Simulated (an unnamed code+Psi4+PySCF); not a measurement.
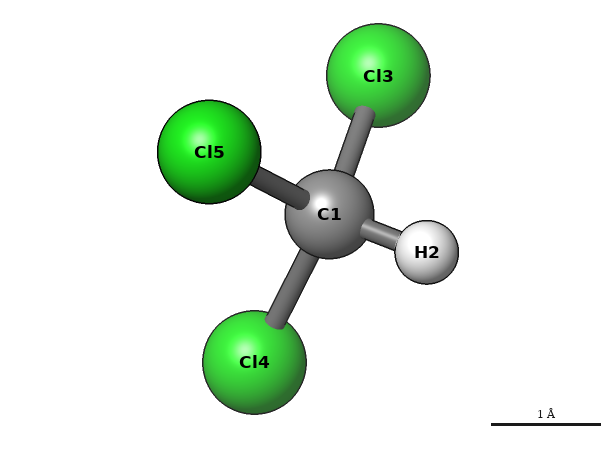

Figure made from data computed with the unnamed code+Psi4+PySCF.

The atoms are numbered. The species has charge +1 and is a spin doublet. Geometry: a fixed input geometry, not necessarily a minimum.

List the bonds and their lengths.

| bond | length (Å) |
| --- | --- |
| C1–H2 | 1.079 |
| C1–Cl3 | 1.756 |
| C1–Cl4 | 1.772 |
| C1–Cl5 | 1.759 |
